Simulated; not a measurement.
# NO on Sr(100): change of the work function

Wanted: Δφ(θ) for NO/Sr(100), starting from the hollow site.

Main program and level: unnamed code; plane-wave DFT, RPBE, built-in PAW, in the first sound run; inputs show where later runs differ.

## Step 1: Starting point

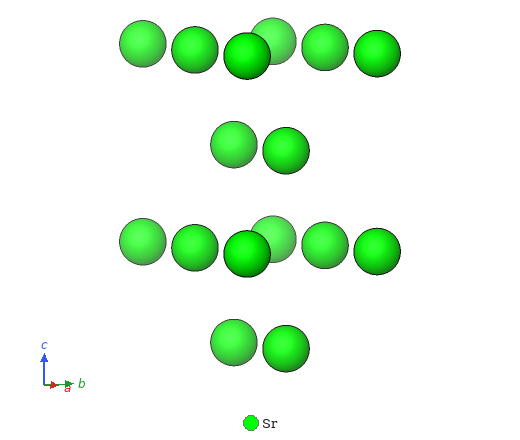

The starting structure, seen from the side, with the c axis up (strontium green). 2×1×1 cells are drawn. Some periodic images of atoms are drawn too.

The cell holds 4 atoms: 4 Sr. Its edges and angles: a = 4.299 Å, b = 4.299 Å, c = 27.120 Å, α = 90.0°, β = 90.0°, γ = 90.0°. Vacuum lies along c.

## Step 2: The clean slab

The bare slab comes first, as the zero from which every change is counted. The two lowest layers are held at bulk places and the upper ones relax. The dipole correction removes the false field that a one-sided slab makes across the periodic vacuum, so each face gets a flat vacuum level of its own.

The input, input.yaml:

```yaml
crystal:
  lattice:
    - [4.2992092296, 0.0, 0.0]
    - [0.0, 4.2992092296, 0.0]
    - [0.0, 0.0, 27.12]
  atoms:
    - { symbol: Sr, position: [0.5, 0.5, 0.3318584071] }
    - { symbol: Sr, position: [0.0, 0.0, 0.4439528024] }
    - { symbol: Sr, position: [0.5, 0.5, 0.5560471976] }
    - { symbol: Sr, position: [0.0, 0.0, 0.6681415929] }
kpoints:
  mp_grid: { grid: [7, 7, 1] }
hamiltonian:
  xc: rpbe
scf:
  occupations: { method: fermi_dirac, width: 0.1 }
  convergence: { dr2_threshold: 1.0e-08 }
efield:
  axis: 3
  dipole_correction: true
  ramp_position: 0.97
  ramp_width: 0.06
relax:
  f_tol: 0.02
  max_steps: 60
  constraints: [{ sites: [0, 1] }]
output:
  write_potential: true
  write_density: true
  volumetric_format: npy
```

On the command line:

```bash
> dft run input.yaml --threads 4 --pin off --max-ram 12288MiB --backend cpu --events-out ev --progress --plain --runs-dir out
```

Numbers of over 12 decimals in the logs are rounded to 6 here.

Output:

```text
Engine: dft, aarch64-unknown-linux-gnu
Pseudopotentials: kind: paw
Pseudopotential: Sr, paw, valence charge 10, recommended cutoff 420 eV (normal), Sr.paw
Functional definition: RPBE
  parameter kappa = 0.804
  parameter beta = 0.066725
  exchange = rpbe_x(kappa = kappa, mu = beta*pi^2/3)
  correlation = pbe_c(beta = beta)
Crystal: 4 atoms, lattice volume = 501.264 Å³
Basis set: ecut = 420 eV, 9763 PW (Γ), exchange–correlation on 60×60×384 points (8 copies of the dense FFT grid, shifted against one another)
Bands: 24, of which v1, the nominal top of the filled ones, is band 20 counted from 1 (19 counted from 0)
Symmetry: 8 space group operations
k-points: 10 of 49
Non-local potential: Sr, projectors of the file, l = 0: 3, l = 1: 2, l = 2: 2
PAW form: soft (Blöchl's): semilocal exchange-correlation on the pseudo side does not see the compensation charge
PAW frozen core: Sr, regenerated for the run's functional, and the local potential with it (the file was generated under x = pbe(κ = 0.804, μ = 0.219515), c = pbe(β = 0.066725))
PAW one-centre angular grid: Sr, 110 points (default); XC on 64 Gauss nodes
Initial density: superposition of atomic densities (neutral atoms: chi_scale 0, normalization atom), corrected by the library's trained network
Initial wavefunctions: pseudopotential atomic-orbital guess
Functional: x = rpbe, c = pbe(β = 0.066725)
SCF iter   1: F=—  HF=-14203.542057 eV  |F-HF|=—  |Δ(HF+E_count)|=         —  Δρ=2.84e-3  dr2=1.30e0  ethr=1.77e-3  p=0.000 e·Å  D=3.62e-14 V/Å  ΔV_dip=-0.00 eV  dr2_dipole=1.06e-9  V_vac-E_F(+/−)=2.25/2.25 eV  ⟨swp⟩=14.5  Hψ=3640  notcnv=0
efield: sawtooth ramp at fractional position 0.9700 (set: `efield.ramp_position`, or a place that a band, a saddle search or an elastic batch's reference lends), width 0.0600; the density the first Hamiltonian is built on has a dipole p = 0.000 e·Å; the dipole correction subtracts the counter field D = 3.62e-14 V/Å, which shifts the + side's vacuum level by -0.00 eV against the − side's; the planar-averaged density in the ramp window peaks in size at 9.4e-7 e/Å³
automatic band count: the SCF goes on with 28 bands, as 24 were too few: the levels above may hold too much charge
preconditioner: auto → LDOS  [metal: Δε(μ)=0.016 eV  Ē_g=2.120 eV  σ=0.100 eV  W_gap=0.04  n_scr=50 (ndim 8)  ℏωp=4.7 eV  f_vac=0.474  D(μ)=5.59/eV (n_scr^D=12)  β→1.0]
SCF iter   2: F=—  HF=-14203.478963 eV  |F-HF|=—  |Δ(HF+E_count)|=   6.31e-2  Δρ=9.74e-4  dr2=1.26e-2  ethr=1.77e-3  p=-0.000 e·Å  D=-1.07e-4 V/Å  ΔV_dip=0.00 eV  dr2_dipole=1.13e-4  V_vac-E_F(+/−)=2.51/2.51 eV  ⟨swp⟩=3.1  Hψ=423  notcnv=0
SCF iter   3: F=—  HF=-14203.483147 eV  |F-HF|=—  |Δ(HF+E_count)|=   4.18e-3  Δρ=5.44e-4  dr2=9.16e-3  ethr=3.15e-5  p=-0.000 e·Å  D=-1.37e-4 V/Å  ΔV_dip=0.00 eV  dr2_dipole=6.89e-5  V_vac-E_F(+/−)=2.48/2.48 eV  ⟨swp⟩=2.0  Hψ=516  notcnv=0
SCF iter   4: F=—  HF=-14203.482872 eV  |F-HF|=—  |Δ(HF+E_count)|=   2.74e-4  Δρ=1.47e-4  dr2=1.39e-3  ethr=2.29e-5  p=0.000 e·Å  D=1.52e-5 V/Å  ΔV_dip=-0.00 eV  dr2_dipole=1.34e-5  V_vac-E_F(+/−)=2.48/2.48 eV  ⟨swp⟩=1.0  Hψ=280  notcnv=0
SCF iter   5: F=—  HF=-14203.482913 eV  |F-HF|=—  |Δ(HF+E_count)|=   4.08e-5  Δρ=4.35e-5  dr2=2.81e-5  ethr=3.49e-6  p=0.000 e·Å  D=5.64e-5 V/Å  ΔV_dip=-0.00 eV  dr2_dipole=5.06e-8  V_vac-E_F(+/−)=2.48/2.48 eV  ⟨swp⟩=1.4  Hψ=291  notcnv=0
SCF iter   6: F=—  HF=-14203.482863 eV  |F-HF|=—  |Δ(HF+E_count)|=   4.96e-5  Δρ=2.22e-5  dr2=5.91e-6  ethr=7.01e-8  p=0.000 e·Å  D=1.85e-5 V/Å  ΔV_dip=-0.00 eV  dr2_dipole=4.28e-8  V_vac-E_F(+/−)=2.48/2.48 eV  ⟨swp⟩=2.6  Hψ=434  notcnv=0
SCF iter   7: F=—  HF=-14203.482929 eV  |F-HF|=—  |Δ(HF+E_count)|=   6.52e-5  Δρ=6.26e-6  dr2=8.09e-7  ethr=1.48e-8  p=0.000 e·Å  D=9.74e-6 V/Å  ΔV_dip=-0.00 eV  dr2_dipole=2.22e-8  V_vac-E_F(+/−)=2.48/2.48 eV  ⟨swp⟩=2.1  Hψ=387  notcnv=0
SCF iter   8: F=—  HF=-14203.482929 eV  |F-HF|=—  |Δ(HF+E_count)|=   1.25e-7  Δρ=1.80e-6  dr2=5.34e-8  ethr=2.02e-9  p=0.000 e·Å  D=3.21e-6 V/Å  ΔV_dip=-0.00 eV  dr2_dipole=3.35e-9  V_vac-E_F(+/−)=2.48/2.48 eV  ⟨swp⟩=3.0  Hψ=507  notcnv=0
SCF iter   9: F=-14203.482929 eV  HF=-14203.482929 eV  |F-HF|=4.99e-9  |Δ(HF+E_count)|=   1.90e-8  Δρ=5.72e-7  dr2=8.45e-9  ethr=2.50e-11  p=0.000 e·Å  D=1.28e-6 V/Å  ΔV_dip=-0.00 eV  dr2_dipole=1.46e-10  V_vac-E_F(+/−)=2.48/2.48 eV  ⟨swp⟩=9.9  Hψ=1949  notcnv=0
SCF 1 converged in 9 iterations: F = -14203.482929 eV  dr2 = 8.45e-9
  greatest PAW one-centre occupation: 0.988 electrons in one spin orbital (limit 2), on the Sr atom at site 0 (counted from 0), in its partial waves of l = 0
relax step   1: F+E_penalty+E_count = -14203.48292871 eV  Δ(F+E_penalty+E_count) = +0.000e0 eV  max|allowed force component| = 5.626e-2 eV/Å  Δτ_max = 0.0000 Å  (9 SCF iters, accepted)
Bands: 28, of which v1, the nominal top of the filled ones, is band 20 counted from 1 (19 counted from 0)
Initial density: handed on by an earlier stage of this run
Initial wavefunctions: those handed on with the density
iter 1 solved again at ethr=2.74e-5 eV; its pass at ethr=3.10e-3 eV (dr2=1.10e-2 eV) is discarded
SCF iter   1: F=—  HF=-14203.485305 eV  |F-HF|=—  |Δ(HF+E_count)|=         —  Δρ=4.11e-4  dr2=1.39e-2  ethr=2.74e-5  p=0.000 e·Å  D=1.29e-6 V/Å  ΔV_dip=-0.00 eV  dr2_dipole=3.12e-3  V_vac-E_F(+/−)=2.48/2.48 eV  ⟨swp⟩=2.2  Hψ=990  notcnv=0
efield: sawtooth ramp at fractional position 0.9700 (set: `efield.ramp_position`, or a place that a band, a saddle search or an elastic batch's reference lends), width 0.0600; the density the first Hamiltonian is built on has a dipole p = 0.000 e·Å; the dipole correction subtracts the counter field D = 1.29e-6 V/Å, which shifts the + side's vacuum level by -0.00 eV against the − side's; the planar-averaged density in the ramp window peaks in size at 8.2e-7 e/Å³
eigensolver tolerance schedule calibrated: the retry pair's looser diagonalisation under-reported the residual by θ = 0.21 (0.10/decade); ethr = c·dr2/N_el runs at the constant in force after the calibration composes with the one it found (an armed cap, an earlier calibration), c = 9.5e-2
preconditioner: auto → LDOS  [metal: Δε(μ)=0.071 eV  Ē_g=2.152 eV  σ=0.100 eV  W_gap=0.17  n_scr=50 (ndim 8)  ℏωp=4.7 eV  f_vac=0.471  D(μ)=5.18/eV (n_scr^D=10)  β→1.0]
SCF iter   2: F=—  HF=-14203.484739 eV  |F-HF|=—  |Δ(HF+E_count)|=   5.66e-4  Δρ=1.09e-4  dr2=5.13e-4  ethr=2.74e-5  p=-0.002 e·Å  D=-8.08e-4 V/Å  ΔV_dip=0.02 eV  dr2_dipole=1.09e-5  V_vac-E_F(+/−)=2.51/2.48 eV  ⟨swp⟩=1.1  Hψ=281  notcnv=0
SCF iter   3: F=—  HF=-14203.484737 eV  |F-HF|=—  |Δ(HF+E_count)|=   1.38e-6  Δρ=5.11e-5  dr2=7.01e-5  ethr=1.22e-6  p=-0.001 e·Å  D=-2.36e-4 V/Å  ΔV_dip=0.01 eV  dr2_dipole=4.15e-6  V_vac-E_F(+/−)=2.49/2.48 eV  ⟨swp⟩=2.2  Hψ=450  notcnv=0
SCF iter   4: F=—  HF=-14203.484690 eV  |F-HF|=—  |Δ(HF+E_count)|=   4.73e-5  Δρ=3.01e-5  dr2=1.40e-5  ethr=1.66e-7  p=-0.000 e·Å  D=-1.20e-4 V/Å  ΔV_dip=0.00 eV  dr2_dipole=1.96e-6  V_vac-E_F(+/−)=2.48/2.48 eV  ⟨swp⟩=2.3  Hψ=467  notcnv=0
SCF iter   5: F=—  HF=-14203.484700 eV  |F-HF|=—  |Δ(HF+E_count)|=   9.80e-6  Δρ=4.79e-6  dr2=3.30e-7  ethr=3.32e-8  p=-0.000 e·Å  D=-2.99e-5 V/Å  ΔV_dip=0.00 eV  dr2_dipole=6.43e-8  V_vac-E_F(+/−)=2.48/2.48 eV  ⟨swp⟩=2.0  Hψ=455  notcnv=0
SCF iter   6: F=—  HF=-14203.484753 eV  |F-HF|=—  |Δ(HF+E_count)|=   5.37e-5  Δρ=1.11e-6  dr2=2.31e-8  ethr=7.83e-10  p=-0.000 e·Å  D=-8.94e-6 V/Å  ΔV_dip=0.00 eV  dr2_dipole=1.37e-10  V_vac-E_F(+/−)=2.48/2.48 eV  ⟨swp⟩=2.3  Hψ=455  notcnv=0
SCF iter   7: F=-14203.484754 eV  HF=-14203.484754 eV  |F-HF|=9.90e-10  |Δ(HF+E_count)|=   2.09e-8  Δρ=5.30e-7  dr2=2.86e-9  ethr=2.37e-11  p=-0.000 e·Å  D=-3.40e-6 V/Å  ΔV_dip=0.00 eV  dr2_dipole=2.50e-11  V_vac-E_F(+/−)=2.48/2.48 eV  ⟨swp⟩=10.6  Hψ=2005  notcnv=0
SCF 2 converged in 7 iterations: F = -14203.484754 eV  dr2 = 2.86e-9
relax step   2: F+E_penalty+E_count = -14203.48475351 eV  Δ(F+E_penalty+E_count) = -1.825e-3 eV  max|allowed force component| = 2.685e-2 eV/Å  Δτ_max = 0.0394 Å  (7 SCF iters, accepted)
SCF iter   1: F=—  HF=-14203.485567 eV  |F-HF|=—  |Δ(HF+E_count)|=         —  Δρ=4.65e-4  dr2=1.49e-2  ethr=4.37e-4  p=-0.000 e·Å  D=-3.40e-6 V/Å  ΔV_dip=0.00 eV  dr2_dipole=1.06e-4  V_vac-E_F(+/−)=2.48/2.48 eV  ⟨swp⟩=5.4  Hψ=779  notcnv=0
efield: sawtooth ramp at fractional position 0.9700 (set: `efield.ramp_position`, or a place that a band, a saddle search or an elastic batch's reference lends), width 0.0600; the density the first Hamiltonian is built on has a dipole p = -0.000 e·Å; the dipole correction subtracts the counter field D = -3.40e-6 V/Å, which shifts the + side's vacuum level by +0.00 eV against the − side's; the planar-averaged density in the ramp window peaks in size at 8.5e-7 e/Å³
preconditioner: auto → LDOS  [metal: Δε(μ)=0.067 eV  Ē_g=2.149 eV  σ=0.100 eV  W_gap=0.16  n_scr=50 (ndim 8)  ℏωp=4.7 eV  f_vac=0.470  D(μ)=5.17/eV (n_scr^D=10)  β→1.0]
SCF iter   2: F=—  HF=-14203.485674 eV  |F-HF|=—  |Δ(HF+E_count)|=   1.07e-4  Δρ=1.83e-4  dr2=6.40e-3  ethr=3.72e-5  p=-0.002 e·Å  D=-6.29e-4 V/Å  ΔV_dip=0.02 eV  dr2_dipole=2.07e-3  V_vac-E_F(+/−)=2.51/2.49 eV  ⟨swp⟩=1.8  Hψ=379  notcnv=0
SCF iter   3: F=—  HF=-14203.485512 eV  |F-HF|=—  |Δ(HF+E_count)|=   1.62e-4  Δρ=7.41e-5  dr2=7.53e-4  ethr=1.60e-5  p=-0.001 e·Å  D=-3.75e-4 V/Å  ΔV_dip=0.01 eV  dr2_dipole=3.42e-4  V_vac-E_F(+/−)=2.49/2.48 eV  ⟨swp⟩=1.0  Hψ=280  notcnv=0
SCF iter   4: F=—  HF=-14203.485523 eV  |F-HF|=—  |Δ(HF+E_count)|=   1.04e-5  Δρ=4.45e-5  dr2=6.49e-5  ethr=1.88e-6  p=-0.001 e·Å  D=-1.90e-4 V/Å  ΔV_dip=0.01 eV  dr2_dipole=3.85e-5  V_vac-E_F(+/−)=2.48/2.48 eV  ⟨swp⟩=1.5  Hψ=285  notcnv=0
SCF iter   5: F=—  HF=-14203.485462 eV  |F-HF|=—  |Δ(HF+E_count)|=   6.06e-5  Δρ=1.11e-5  dr2=1.19e-5  ethr=1.62e-7  p=-0.000 e·Å  D=-1.02e-4 V/Å  ΔV_dip=0.00 eV  dr2_dipole=5.21e-6  V_vac-E_F(+/−)=2.48/2.48 eV  ⟨swp⟩=2.2  Hψ=401  notcnv=0
SCF iter   6: F=—  HF=-14203.485463 eV  |F-HF|=—  |Δ(HF+E_count)|=   1.06e-6  Δρ=4.78e-6  dr2=1.48e-6  ethr=2.97e-8  p=-0.000 e·Å  D=-3.65e-5 V/Å  ΔV_dip=0.00 eV  dr2_dipole=3.94e-7  V_vac-E_F(+/−)=2.48/2.48 eV  ⟨swp⟩=1.3  Hψ=291  notcnv=0
SCF iter   7: F=—  HF=-14203.485530 eV  |F-HF|=—  |Δ(HF+E_count)|=   6.69e-5  Δρ=1.17e-6  dr2=1.32e-7  ethr=3.70e-9  p=-0.000 e·Å  D=-2.25e-5 V/Å  ΔV_dip=0.00 eV  dr2_dipole=4.51e-8  V_vac-E_F(+/−)=2.48/2.48 eV  ⟨swp⟩=1.7  Hψ=304  notcnv=0
SCF iter   8: F=-14203.485530 eV  HF=-14203.485530 eV  |F-HF|=3.97e-10  |Δ(HF+E_count)|=   3.99e-9  Δρ=3.84e-7  dr2=1.83e-9  ethr=2.50e-11  p=-0.000 e·Å  D=-1.87e-5 V/Å  ΔV_dip=0.00 eV  dr2_dipole=1.44e-12  V_vac-E_F(+/−)=2.48/2.48 eV  ⟨swp⟩=9.1  Hψ=2195  notcnv=0
SCF 3 converged in 8 iterations: F = -14203.485530 eV  dr2 = 1.83e-9
relax step   3: F+E_penalty+E_count = -14203.48553006 eV  Δ(F+E_penalty+E_count) = -7.765e-4 eV  max|allowed force component| = 5.077e-3 eV/Å  Δτ_max = 0.0452 Å  (8 SCF iters, accepted)
NSCF: frozen V_eff on 10 k-points
the band table was solved once a step of the walk had ended and its energy, with any forces and stress, was formed, with the checks that follow a solve (1690 applications of the Hamiltonian). They found nothing against the state; the energy, forces and stress were not computed again (output.eigenvalues in the input reference)
SCF converged after 8 iterations
Free energy (F): -14203.485530 eV
Harris-Foulkes:  -14203.485530 eV  (|F-HF|=3.97e-10)
Internal energy: -14203.316218 eV  (E = F + TS)
E sigma→0 (E₀):  -14203.400874 eV
Entropy (-TS):   -0.169312 eV (-42.328 meV/atom)
Fermi energy:    0.971032 eV
Dipole field:    D = -0.000018 V/Å  (p = -0.000049 e·Å, saw-weighted, corrected)
Work function:   Φ+ = 2.4804 eV   Φ− = 2.4799 eV
Levels:          The Fermi level and band energies are counted from a zero that moves with the ramp; work functions are not
--- Per-component energies (eV) ---
  E_band       = -718.199636
  E_kinetic    = 963.392789
  E_local      = -14101.212060  (includes V_loc(G=0)·N_el)
  E_nonlocal   = 807.224035
  E_hartree    = 6203.758960
  E_xc         = -685.774808
  E_vxc        = -635.235247  (∫ρ·V_xc dr)
  E_paw        = -10803.355779  (= ΣΔE_a)
  E_vpaw       = -159.886399  (= ΣTr[D̂ρ^β])
  E_aug_tail   = -0.000004  (compensation charges beyond the density's cutoff)
  E_efield     = 0.000000  (sawtooth field / dipole correction)
  E_vefield    = 0.000029  (∫n·V_field dr)
  E_ewald      = 3412.918168
  E_core_change = -0.267519  (= ΣΔE_core)
  E_smearing   = -0.169312  (= −TS)
  E_closure    = -0.000000  (closes the sum)
  Σ components = -14203.485530   (vs F -14203.485530, Δ=0.00e0)
--- Forces (eV/Å), atoms counted from 1 ---
  atom   1  Sr    -0.00000000     0.00000000    -0.00745607
  atom   2  Sr     0.00000000     0.00000000     0.00417968
  atom   3  Sr    -0.00000000     0.00000000    -0.00178789
  atom   4  Sr    -0.00000000     0.00000000     0.00507715
  max |Σ_I F_I| component: 1.29e-5 eV/Å
--- Band table (eV; the first three rows and the last of 10) ---
  k-point 0: bands = [... 16 lower, -2.3719, -1.8431, -0.9494, -0.0448, 1.4041, 1.4826, 1.4952, 1.7262, ... 4 higher]
  k-point 1: bands = [... 16 lower, -2.1649, -1.6466, -0.7653, 0.1358, 1.4641, 1.4706, 1.5926, 1.7085, ... 4 higher]
  k-point 2: bands = [... 16 lower, -1.5797, -1.1039, -0.2839, 0.5915, 1.1525, 1.4174, 1.5724, 1.8141, ... 4 higher]
  k-point 9: bands = [... 16 lower, 0.3697, 0.6840, 0.7609, 1.0050, 1.3742, 1.4697, 1.5479, 1.5549, ... 4 higher]
--- Relaxed structure (3 steps of the walk, 3 accepted, 0 SCFs on fresh bases) ---
  F+E_penalty+E_count = -14203.48553006 eV   max|allowed force component| = 5.077e-3 eV/Å
  atoms:
    - { symbol: Sr, position: [0.5, 0.5, 0.331858] }
    - { symbol: Sr, position: [0.0, 0.0, 0.443953] }
    - { symbol: Sr, position: [0.5, 0.5, 0.559059] }
    - { symbol: Sr, position: [0, 0.0, 0.671260] }
```

Run time: 10 s. Hardware: 4 threads of Arm Neoverse V1, shared host; peak memory 0.69 GiB.

Relaxation path:

```
step  energy less that of the first step (eV)  largest force component (eV/Å)
   1                                   0.0000                          0.0563
   2                                  -0.0018                          0.0268
   3                                  -0.0026                          0.0051
```

Forces are held to the 8 operations that the run works with; a distortion that breaks them can't arise in this run.

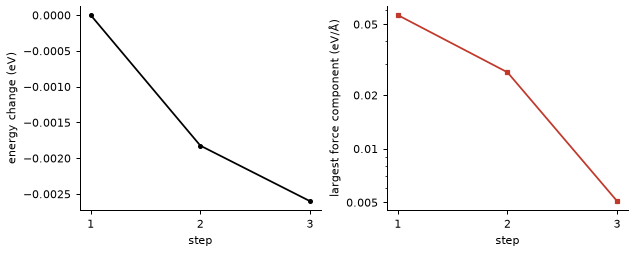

Energy and largest force along the relaxation.

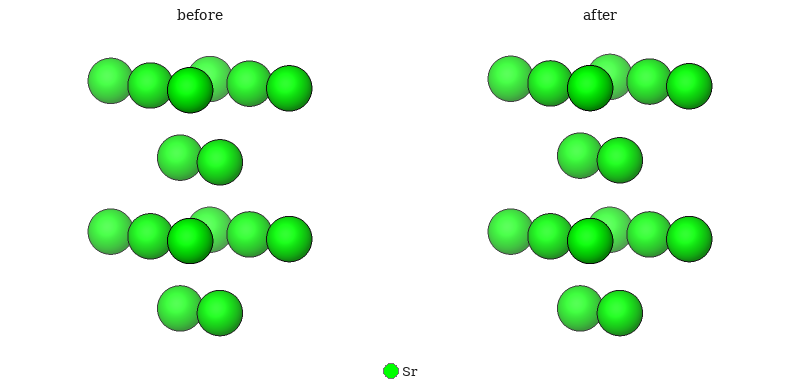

The structure before and after the relaxation, drawn at the same scale.

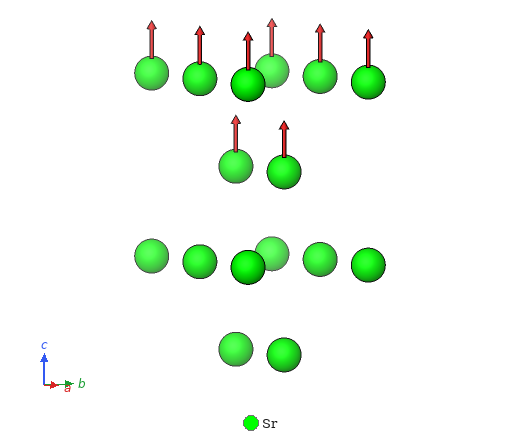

Displacements in the relaxation, exaggerated; the longest in the cell stands for 0.08 Å. 2×1×1 cells are drawn. Some periodic images of atoms are drawn too.

The atoms that moved most (Å):

```
atom     dx     dy     dz  length
 Sr4  0.000  0.000  0.085   0.085
 Sr3  0.000  0.000  0.082   0.082
```

Final coordinates:

```cif
data_structure
_symmetry_space_group_name_H-M 'P 1'
_symmetry_Int_Tables_number 1
_cell_length_a 4.2992
_cell_length_b 4.2992
_cell_length_c 27.1200
_cell_angle_alpha 90.000
_cell_angle_beta 90.000
_cell_angle_gamma 90.000
_cell_volume 501.26
loop_
_atom_site_label
_atom_site_type_symbol
_atom_site_fract_x
_atom_site_fract_y
_atom_site_fract_z
_atom_site_occupancy
Sr1 Sr 0.50000 0.50000 0.33186 1
Sr2 Sr 0.00000 0.00000 0.44395 1
Sr3 Sr 0.50000 0.50000 0.55906 1
Sr4 Sr 0.00000 0.00000 0.67126 1
```

Numbers from this step:

* energy at zero smearing: -14203.4009 eV
* work function, upper face: 2.480 eV
* dipole along the normal: -4.89e-5 e·Å

Running mean over 3.04 Å of the planar mean; the ramp of the sawtooth is left out. Electron's electrostatic potential energy less the Fermi level against z:

```
z (Å)  electron's electrostatic potential energy less the Fermi level (eV)
    4                                                                 2.47
    6                                                                 2.16
    8                                                                -3.25
   10                                                                -4.10
   12                                                                -3.95
   14                                                                -3.73
   16                                                                -3.97
   18                                                                -4.21
   20                                                               0.0785
   22                                                                 2.40
   24                                                                 2.48
```

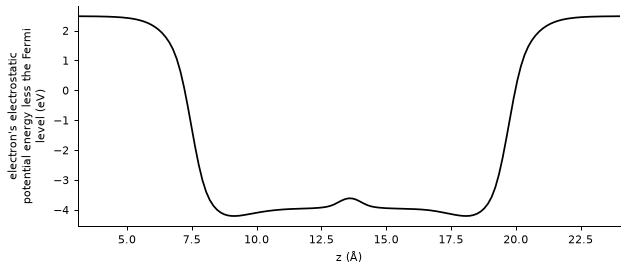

Electron's electrostatic potential energy less the Fermi level against z.

The relaxation took 3 steps and lowered the energy by 0.0026 eV; the largest force on the free atoms ends at 0.0051 eV/Å.

The work function of the upper face is 2.48 eV.

(Continued in part 2 of 6.)

[Logs are printed without paths, hosts, clocks, repeated set-up lines and the standing remarks that a program may print on its own settings, such as how far it seeks lower states.]

[Hosts, paths, dates, database ids (printed as entryN), source tags and the programs' standing remarks are cut or masked in the printed files.]

[Maps of the electrostatic potential energy from the program leave out the sawtooth potential of an applied field or a dipole correction, so their vacuum need not be flat; planar profiles and work functions include it.]
